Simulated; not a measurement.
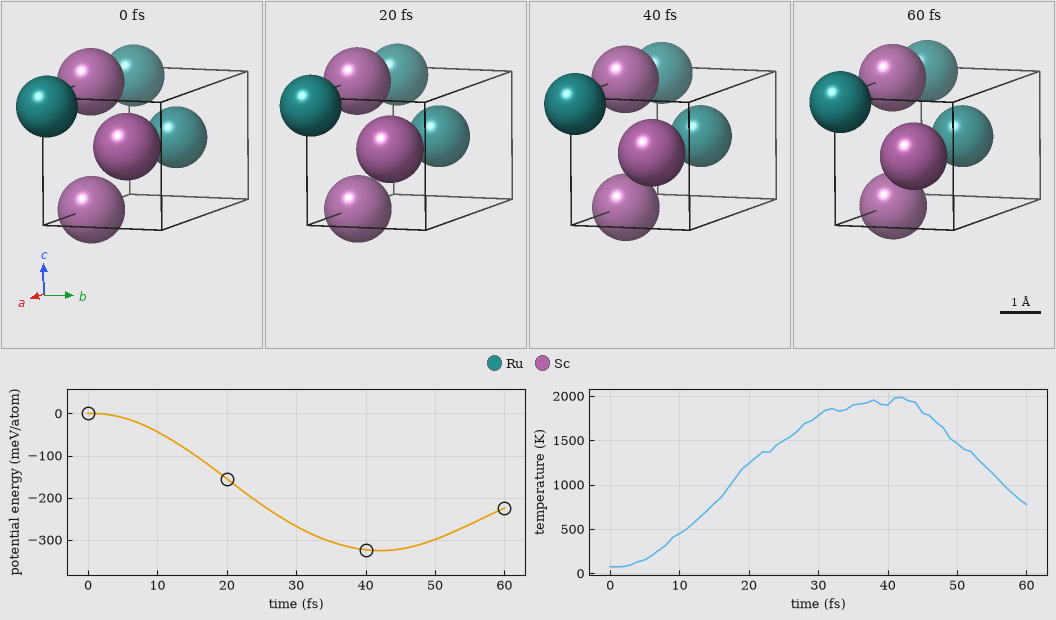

A Born-Oppenheimer molecular dynamics run of a defect cell of composition ScRu (4 atoms in the cell), 60 fs long. Frames and the history of the run. Style: spheres-only. Shown: the simulation cell, slightly off an axis.

Computed with DFT, PAW plane waves, PBE. Run with plane-wave cutoff 420 eV; k-point mesh 2 × 5 × 4; Gaussian smearing 0.1 eV; Langevin thermostat (NVT); set temperature 100 K; time step 1 fs.

Describe the run.

In the second half of the run the atoms are, in the root-mean-square, this far from where they began (common drift taken out): Sc 0.44 Å, Ru 0.13 Å. The run lasts only 60 fs, too short to tell vibration from diffusion. Over the second half the temperature averages 1592 K (spread ±381 K). That is above the set 100 K, because the structure releases potential energy faster than the thermostat removes it. The potential energy in the second half lies on average 293 meV per atom below the first frame. The first frame is far from relaxed (forces up to 3.1 eV/Å), so much of the motion is the structure settling.

Limits of the set-up: the k-point mesh is coarse for a cell with partly filled bands; the periodic images lie only 3.2 Å apart, so the values are limited by the cell's size.

The run took 78 s on 2 threads of Arm Neoverse V2, on a shared host, peak memory 0.36 GiB.
